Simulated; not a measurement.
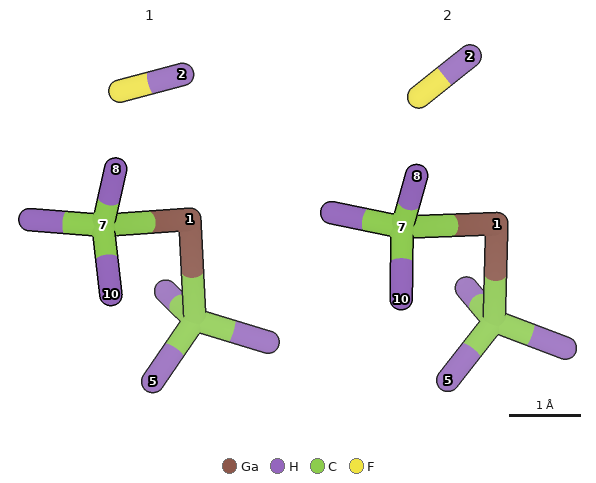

Two geometries of C₂H₇FGa (multiplicity 2), drawn at one scale. One is the start of a relaxation, the other its converged end. The picture is a stick view, seen from a free direction.

Theory: UKS PBE/def2-SVP. Set-up: collinear spin; force threshold 0.03 eV/Å; at most 50 steps.

Q: Which geometry has the lower energy?

A: Structure 1 is the relaxed one. The run was meant to prepare an end point of a later path (reaction) calculation, from a guessed geometry; whether the relaxed structure still is that end point isn't judged here. The largest move after the best rigid fit is that of an H atom, 0.37 Å. Largest moves by element: H 0.37 Å, Ga 0.17 Å, F 0.09 Å, C 0.04 Å. Near-neighbour distances that change, for instance: Ga–H 2.766 → 2.312 Å, F–Ga 2.509 → 2.450 Å, F–H 0.935 → 0.958 Å, C–Ga 2.017 → 2.009 Å. Among the angles between lasting bonds that change: C–Ga–C 120.4° → 122.6°. Over 4 geometry steps the energy falls by 4.05 kJ/mol. Largest force component: 0.34 eV/Å at the start, 0.022 eV/Å at the end.

Limits of the set-up: the start holds two separate molecules, 2.5 Å apart at their closest, whose relative position is a soft coordinate and is computed without a dispersion correction.

Run time: the PBE/def2-SVP relaxation behind this (11 atoms in its input) took 4 s of wall time on 4 threads of AMD EPYC 9R45 (Zen 5), with a peak memory of 0.2 GiB. Launch command: `dft run input.yaml --threads 4 --pin off --max-ram 5120MiB --backend cpu --events-out ev --progress --plain --runs-dir out`. The host was shared, and the program was a development build.
